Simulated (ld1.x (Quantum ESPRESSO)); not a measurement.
**An ultrasoft potential for Al, from input to tests**

Do these settings give a usable potential? It is generated, then checked for transferability, scattering, ghosts and hardness.

Program: ld1.x (Quantum ESPRESSO) 7.5. Reference atom: LDA (PZ), scalar-relativistic, spherical and spin-unpolarised. All values are calculated.

## Step 1: Settings

The settings as typed:

```json
{
  "element": "aluminium (Al, Z = 13)",
  "type": "ultrasoft",
  "frozen core": "[Ne]",
  "valence charge": "3",
  "reference configuration": "3s2 3p0.5 (charge +0.5)",
  "partial waves": "3s (bound): rcut 1.70, rcutus 2.10 bohr; 3s channel at 1.05 Ry: rcut 1.70, rcutus 2.10 bohr; 3p (bound): rcut 2.10, rcutus 2.95 bohr; 3p channel at 2.45 Ry: rcut 2.10, rcutus 2.95 bohr; 3d channel at 0.45 Ry: rcut 2.50, rcutus 3.05 bohr",
  "local potential": "all-electron potential smoothed inside 2.30 bohr (lloc = -2)",
  "core correction": "Bessel-smoothed model core, default radius (core density twice the valence density)",
  "augmentation charge": "built from norm-conserving waves at rcut, not smoothed further"
}
```

## Step 2: Generating the potential

The input, Al.in:

```
 &input
   title='Al', zed=13., rel=1, dft='PZ', iswitch=3,
   config='[Ne] 3s2 3p0.5 3d-2',
   nld=3, rlderiv=3.30, eminld=-3.0, emaxld=5.0, deld=0.02
 /
 &inputp
   pseudotype=3, tm=.true., lloc=-2, rcloc=2.30,
   nlcc=.true., new_core_ps=.true.,
   file_pseudopw='Al.UPF', file_wfcaegen='ae.wfc', file_wfcncgen='nc.wfc', file_beta='beta', file_chi='chi', file_wfcusgen='us.wfc'
 /
5
3S  1  0   2.00   0.00  1.70  2.10  0.0
3S  1  0   0.00   1.05  1.70  2.10  0.0
3P  2  1   0.50   0.00  2.10  2.95  0.0
3P  2  1   0.00   2.45  2.10  2.95  0.0
3D  3  2  -2.00   0.45  2.50  3.05  0.0
 &test
   configts(1)='3s2 3p0.5'
 /
```

On the command line:

```console
ld1.x < Al.in > Al.out
```

What the program wrote to Al.out (without the banner and most projector matrices):

```text
     Program LD1 v.7.5

     !!!!!!!!!!!!!!!!!!! WARNING !!!!!!!!!!!!!!!!!!!!!!!
     Message from routine ld1_readin:
     US requires at least two energies per channel 3D
     !!!!!!!!!!!!!!!!!!!!!!!!!!!!!!!!!!!!!!!!!!!!!!!!!!!
     --------------------------- All-electron run ----------------------------

     Al
     scalar relativistic calculation

     atomic number is 13.00
     dft =PZ   lsd =0 sic =0 latt =0  beta=0.20 tr2=1.0E-14
     Exchange-correlation= PZ
                           (   1   1   0   0   0   0   0)
     mesh =1135 r(mesh) = 100.48924 a.u. xmin = -7.00 dx = 0.01250
     1 Ry =  13.60569312 eV, c = 137.03599908

     n l     nl                  e(Ry)          e(Ha)          e(eV)
     1 0     1S 1( 2.00)      -110.8509       -55.4255     -1508.2036
     2 0     2S 1( 2.00)        -8.1836        -4.0918      -111.3438
     2 1     2P 1( 6.00)        -5.4069        -2.7034       -73.5642
     3 0     3S 1( 2.00)        -0.8220        -0.4110       -11.1836
     3 1     3P 1( 0.50)        -0.4251        -0.2126        -5.7843

     final scf error:  4.8E-15 reached in  24 iterations

     Etot =    -483.371280 Ry,    -241.685640 Ha,   -6576.601294 eV

     Ekin =     483.748917 Ry,     241.874459 Ha,    6581.739318 eV
     Encl =   -1154.518176 Ry,    -577.259088 Ha,  -15708.020005 eV
     Eh   =     222.170605 Ry,     111.085302 Ha,    3022.785071 eV
     Exc  =     -34.772626 Ry,     -17.386313 Ha,    -473.105679 eV

     normalization and overlap integrals

     s(1S/1S) =  1.000000  <r> =   0.1206  <r2> =    0.0196  r(max) =   0.0789
     s(2S/2S) =  1.000000  <r> =   0.6290  <r2> =    0.4749  r(max) =   0.4954
     s(2P/2P) =  1.000000  <r> =   0.6045  <r2> =    0.4652  r(max) =   0.4264
     s(3S/3S) =  1.000000  <r> =   2.4523  <r2> =    6.9877  r(max) =   2.0341
     s(3P/3P) =  1.000000  <r> =   3.1169  <r2> =   11.4769  r(max) =   2.5157

     ------------------------ End of All-electron run ------------------------

     --------------------- Generating US pseudopotential ---------------------

      Generating local potential from pseudized AE potential:
      Matching radius rcloc =   2.3000
      Enforcing V''(0)=0 (lloc=-2)

      Local pseudo, rcloc= 2.305 Estimated cut-off energy=     5.62 Ry

      Computing core charge for nlcc:

       r > 1.31 : true rho core
      Core charge pseudized with two Bessel functions
      Integrated core pseudo-charge :   3.70

      Wfc   3S  rcut= 1.708  Using Troullier-Martins method
      Wfc-us  3S rcutus= 2.086  Estimated cut-off energy=    10.29 Ry

      Wfc   3S  rcut= 1.708  Using Troullier-Martins method
      Wfc-us  3S rcutus= 2.086  Estimated cut-off energy=    14.55 Ry

      Wfc   3P  rcut= 2.086  Using Troullier-Martins method
      Wfc-us  3P rcutus= 2.960  Estimated cut-off energy=     8.76 Ry

      Wfc   3P  rcut= 2.086  Using Troullier-Martins method
      Wfc-us  3P rcutus= 2.960  Estimated cut-off energy=     7.98 Ry

      Wfc   3D  rcut= 2.484  Using Troullier-Martins method
      Wfc-us  3D rcutus= 3.035  Estimated cut-off energy=    12.60 Ry

     ------------------- End of pseudopotential generation -------------------

     [... the all-electron block is printed once more ...]


     Computing logarithmic derivative in   3.29142
     Computing logarithmic derivative in   3.29142
     Computing the partial wave expansion
     R is outside the sphere for l=    0 j= 0.00
     R is outside the sphere for l=    0 j= 0.00
     R is outside the sphere for l=    1 j= 0.00
     R is outside the sphere for l=    1 j= 0.00
     R is outside the sphere for l=    2 j= 0.00

     ---------------------- Testing the pseudopotential ----------------------

     Al
     scalar relativistic calculation

     atomic number is 13.00   valence charge is  3.00
     dft =PZ   lsd =0 sic =0 latt =0  beta=0.20 tr2=1.0E-14
     mesh =1135 r(mesh) = 100.48924 xmin = -7.00 dx = 0.01250

     n l     nl             e AE (Ry)        e PS (Ry)    De AE-PS (Ry)
     1 0     3S   1( 2.00)       -0.82198       -0.82198        0.00000
     2 1     3P   1( 0.50)       -0.42514       -0.42514        0.00000

     eps = 1.2E-16  iter =  3

     Etot =    -483.371280 Ry,    -241.685640 Ha,   -6576.601294 eV
     Etotps =    -8.793553 Ry,      -4.396777 Ha,    -119.642384 eV

     Ekin =       1.102710 Ry,       0.551355 Ha,      15.003137 eV
     Encl =      -6.217659 Ry,      -3.108829 Ha,     -84.595555 eV
     Ehrt =       2.183995 Ry,       1.091997 Ha,      29.714759 eV
     Ecxc =      -6.223776 Ry,      -3.111888 Ha,     -84.678793 eV
     (Ecc =      -5.004030 Ry,      -2.502015 Ha,     -68.083298 eV)
     Epseu=       0.361177 Ry,       0.180589 Ha,       4.914069 eV

     ---------------------- End of pseudopotential test ----------------------
```

Wall time 1.3 s (1 thread, shared host). This counts the later configuration tests of the new file too.

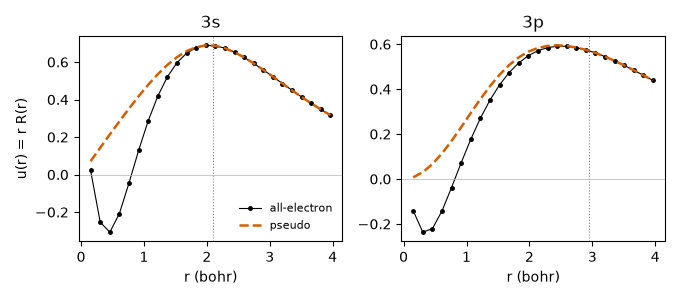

Bound waves of the atom and their pseudo partners (3s, 3p), with the matching radii dotted. The curves join 26 sampled radii.

(Part 1 of 2 ends here.)
